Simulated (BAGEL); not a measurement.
**B3LYP/6-31G(d) (density fitting with qzvpp-jkfit, spherical functions) run of C3H7N (SMILES CN1CC1)**

Aim: the energy change on altering one bond length of C3H7N at B3LYP/6-31G* (density fitting with qzvpp-jkfit, spherical functions), from 2 runs. 

The results are computed with BAGEL 1.2.2.

**1. The structure to begin with**

C3H7N has 11 atoms, charge 0, and is taken as a singlet. SMILES: `CN1CC1`. Geometry: relaxed at GFN2-xTB.

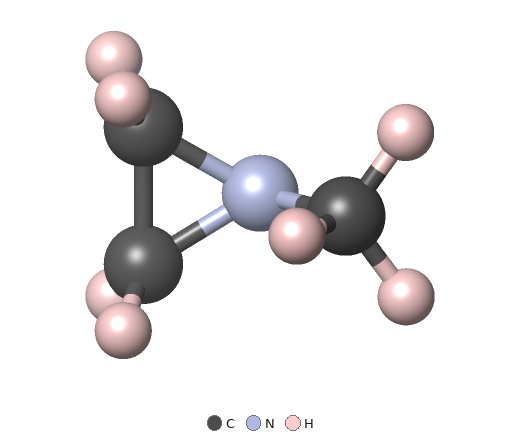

The structure, seen from a chosen angle (carbon dark grey, nitrogen light blue, hydrogen pink).

**2. The energy at B3LYP/6-31G(d) (density fitting with qzvpp-jkfit, spherical functions)**

calc.json reads:

```json
{ "bagel" : [

{
  "title" : "molecule",
  "basis" : "6-31gs.json",
  "df_basis" : "qzvpp-jkfit",
  "angstrom" : true,
  "geometry" : [
    { "atom" : "C", "xyz" : [   -0.724910,    1.113150,   -0.409340 ] },
    { "atom" : "N", "xyz" : [   -0.597410,   -0.289110,   -0.105270 ] },
    { "atom" : "C", "xyz" : [    0.269670,   -0.667800,    0.979860 ] },
    { "atom" : "C", "xyz" : [    0.648070,   -0.937150,   -0.423990 ] },
    { "atom" : "H", "xyz" : [   -1.044080,    1.216840,   -1.446560 ] },
    { "atom" : "H", "xyz" : [   -1.491830,    1.540600,    0.236700 ] },
    { "atom" : "H", "xyz" : [    0.209890,    1.675610,   -0.268860 ] },
    { "atom" : "H", "xyz" : [   -0.089640,   -1.475440,    1.601730 ] },
    { "atom" : "H", "xyz" : [    0.809210,    0.109130,    1.512890 ] },
    { "atom" : "H", "xyz" : [    0.562600,   -1.939820,   -0.818680 ] },
    { "atom" : "H", "xyz" : [    1.448440,   -0.346020,   -0.858480 ] }
  ]
},
{
  "title" : "ks",
  "xc_func" : "b3lyp"
},
{
  "title" : "print",
  "file" : "orbitals.molden",
  "orbitals" : true
}

]}
```

The basis set 6-31G* is read from a file made from the Basis Set Exchange's data (not shown).

Started as:

```
BAGEL_NUM_THREADS=1 BAGEL calc.json > calc.out
```

Standard output:

```text
* using 1 threads per process

  ===============================================================
  ===============================================================

  *** Geometry ***

  { "atom" : "C", "xyz" : [     -1.369881,      2.103549,     -0.773540 ] },
  { "atom" : "N", "xyz" : [     -1.128941,     -0.546339,     -0.198931 ] },
  { "atom" : "C", "xyz" : [      0.509602,     -1.261959,      1.851667 ] },
  { "atom" : "C", "xyz" : [      1.224675,     -1.770957,     -0.801225 ] },
  { "atom" : "H", "xyz" : [     -1.973025,      2.299494,     -2.733602 ] },
  { "atom" : "H", "xyz" : [     -2.819150,      2.911312,      0.447298 ] },
  { "atom" : "H", "xyz" : [      0.396635,      3.166444,     -0.508072 ] },
  { "atom" : "H", "xyz" : [     -0.169395,     -2.788178,      3.026831 ] },
  { "atom" : "H", "xyz" : [      1.529185,      0.206226,      2.858948 ] },
  { "atom" : "H", "xyz" : [      1.063160,     -3.665729,     -1.547081 ] },
  { "atom" : "H", "xyz" : [      2.737155,     -0.653883,     -1.622292 ] },

  Number of auxiliary basis functions:      428

  Since a DF basis is specified, we compute 2- and 3-index integrals:
    o Being stored without compression. Storage requirement is 0.017 GB

  Number of basis functions:       70
  Number of electrons      :       32

    * METHOD: MOLECULE                             0.37

  *** Kohn-Sham DFT ***

    * Removing 21872 points whose weight is below 1.00e-10
    * Grid points: 142094

  === Nuclear Repulsion ===
   127.8828406248

       - DIIS with orbital gradients will be used.

  === KS iteration (b3lyp / 6-31gs.json) ===
      0       -139.44628474          0.19644757           0.63
      1       -141.18183124          0.13684944           0.67
      2       -137.77964842          0.19664525           0.64
      3       -164.83053227          0.15369601           0.69
      4       -164.07695529          0.14657392           0.67
      5       -164.20694852          0.14705339           0.72
      6       -168.66500012          0.12118576           0.83
      7       -166.85740874          0.11285612           0.66
      8       -173.11805828          0.01789368           0.67
      9       -173.21355235          0.00602332           0.71
     10       -173.22332697          0.00357812           0.75
     11       -173.22667341          0.00126703           0.75
     12       -173.22711568          0.00032906           0.75
     13       -173.22715701          0.00002774           0.77
     14       -173.22715727          0.00000455           0.76
     15       -173.22715728          0.00000101           0.68
     16       -173.22715728          0.00000040           0.90
     17       -173.22715728          0.00000010           0.82
     18       -173.22715728          0.00000002           0.75
     19       -173.22715728          0.00000002           0.74
     20       -173.22715728          0.00000000           0.74
    * SCF iteration converged.

    * Permanent dipole moment:
           (   -0.398497,    -0.233113,    -0.062715) a.u.

    * METHOD: KS                                  17.33

    * METHOD: PRINT                                0.01

  ===============================================================
```

It took 18 s on 1 thread of Intel Xeon at 2.50GHz (Skylake/Cascade Lake), shared host; peak memory 0.45 GiB.

**3. The distorted shape**

input.json reads:

```json
{ "bagel": [

{
  "title": "molecule",
  "basis": "6-31gs.json",
  "df_basis": "qzvpp-jkfit",
  "angstrom": "true",
  "geometry": [
    { "atom": "C", "xyz": [      -0.293751,       2.082289,      -1.155561 ] },
    { "atom": "N", "xyz": [      -0.166251,       0.680029,      -0.851491 ] },
    { "atom": "C", "xyz": [       0.700829,       0.301339,       0.233639 ] },
    { "atom": "C", "xyz": [       1.079229,       0.031989,      -1.170211 ] },
    { "atom": "H", "xyz": [      -0.612921,       2.185979,      -2.192781 ] },
    { "atom": "H", "xyz": [      -1.060671,       2.509739,      -0.509521 ] },
    { "atom": "H", "xyz": [       0.641049,       2.644749,      -1.015081 ] },
    { "atom": "H", "xyz": [      -0.089640,      -1.475440,       1.601730 ] },
    { "atom": "H", "xyz": [       1.240369,       1.078269,       0.766669 ] },
    { "atom": "H", "xyz": [       0.993759,      -0.970681,      -1.564901 ] },
    { "atom": "H", "xyz": [       1.879599,       0.623119,      -1.604701 ] }
  ]
},

{ "title": "ks", "xc_func": "b3lyp" },

{ "title": "print", "file": "orbitals.molden", "orbitals": "true" }

]}
```

The basis set 6-31G* is read from a file made from the Basis Set Exchange's data (not shown).

Started as:

```
BAGEL_NUM_THREADS=1 BAGEL input.json > input.out
```

Standard output:

```text
* using 1 threads per process

  ===============================================================
  ===============================================================

  *** Geometry ***

  { "atom" : "C", "xyz" : [     -0.555109,      3.934956,     -2.183694 ] },
  { "atom" : "N", "xyz" : [     -0.314169,      1.285069,     -1.609085 ] },
  { "atom" : "C", "xyz" : [      1.324375,      0.569448,      0.441514 ] },
  { "atom" : "C", "xyz" : [      2.039447,      0.060450,     -2.211378 ] },
  { "atom" : "H", "xyz" : [     -1.158253,      4.130902,     -4.143756 ] },
  { "atom" : "H", "xyz" : [     -2.004378,      4.742719,     -0.962855 ] },
  { "atom" : "H", "xyz" : [      1.211407,      4.997851,     -1.918225 ] },
  { "atom" : "H", "xyz" : [     -0.169395,     -2.788178,      3.026831 ] },
  { "atom" : "H", "xyz" : [      2.343958,      2.037633,      1.448794 ] },
  { "atom" : "H", "xyz" : [      1.877932,     -1.834321,     -2.957234 ] },
  { "atom" : "H", "xyz" : [      3.551927,      1.177524,     -3.032445 ] },

  Number of auxiliary basis functions:      428

  Since a DF basis is specified, we compute 2- and 3-index integrals:
    o Being stored without compression. Storage requirement is 0.017 GB

  Number of basis functions:       70
  Number of electrons      :       32

    * METHOD: MOLECULE                             0.62

  *** Kohn-Sham DFT ***

    * Removing 20733 points whose weight is below 1.00e-10
    * Grid points: 143233

  === Nuclear Repulsion ===
   124.6439046186

       - DIIS with orbital gradients will be used.

  === KS iteration (b3lyp / 6-31gs.json) ===
      0       -139.21596529          0.19598468           0.92
      1       -141.63034538          0.12930845           0.81
      2       -136.52388205          0.19195700           0.77
      3       -163.17548364          0.16052889           0.92
      4       -160.92326224          0.15290242           0.86
      5       -161.15612365          0.15370339           0.84
      6       -162.30620060          0.15410481           0.79
      7       -130.38607502          0.19643387           0.86
      8       -163.63723402          0.12578465           0.91
      9       -169.63742484          0.08862393           0.99
     10       -172.03778369          0.05215930           0.81
     11       -172.94563258          0.01857710           1.00
     12       -172.95702617          0.01383548           0.91
     13       -173.00485851          0.00876706           0.94
     14       -173.05770658          0.00141789           1.08
     15       -173.05817082          0.00068119           1.00
     16       -173.05849356          0.00013510           0.96
     17       -173.05849914          0.00006725           0.79
     18       -173.05850120          0.00003019           0.91
     19       -173.05850169          0.00000786           0.87
     20       -173.05850169          0.00000879           0.98
     21       -173.05850171          0.00000289           1.02
     22       -173.05850172          0.00000037           0.90
     23       -173.05850172          0.00000065           0.83
     24       -173.05850172          0.00000015           0.77
     25       -173.05850172          0.00000013           0.76
     26       -173.05850172          0.00000005           0.86
     27       -173.05850172          0.00000002           0.76
     28       -173.05850172          0.00000002           0.77
     29       -173.05850172          0.00000001           0.81
    * SCF iteration converged.

    * Permanent dipole moment:
           (   -0.516540,    -0.961484,     0.667417) a.u.

    * METHOD: KS                                  28.55

    * METHOD: PRINT                                0.01

  ===============================================================
```

It took 30 s on 1 thread of Intel Xeon at 2.50GHz (Skylake/Cascade Lake), shared host; peak memory 0.45 GiB.

**4. Results**

Level: B3LYP/6-31G* (density fitting with qzvpp-jkfit, spherical functions).

| quantity | value |
| --- | --- |
| first shape: total energy | -173.22716 Eh |
| first shape: dipole moment | 1.18 D |
| first shape: HOMO energy | -6.12 eV |
| first shape: LUMO energy | 2.74 eV |
| first shape: HOMO–LUMO gap | 8.86 eV |
| distorted shape: total energy | -173.05850 Eh |
| distorted shape: dipole moment | 3.25 D |
| distorted shape: HOMO energy | -6.00 eV |
| distorted shape: LUMO energy | -2.57 eV |
| distorted shape: HOMO–LUMO gap | 3.43 eV |
| energy change with the C3–H8 bond stretched from 1.081 to 2.378 Å | 4.589 eV |

In words: One bond (distorted shape) is far stretched, which a spin-restricted single reference describes badly; a broken-symmetry solution may lie lower. With the C3–H8 bond stretched from 1.081 to 2.378 Å the energy rises by 4.59 eV (106 kcal/mol). The first shape isn't relaxed at this level, so the change isn't measured from a minimum. A restricted reference can't describe the breaking bond well at this length.
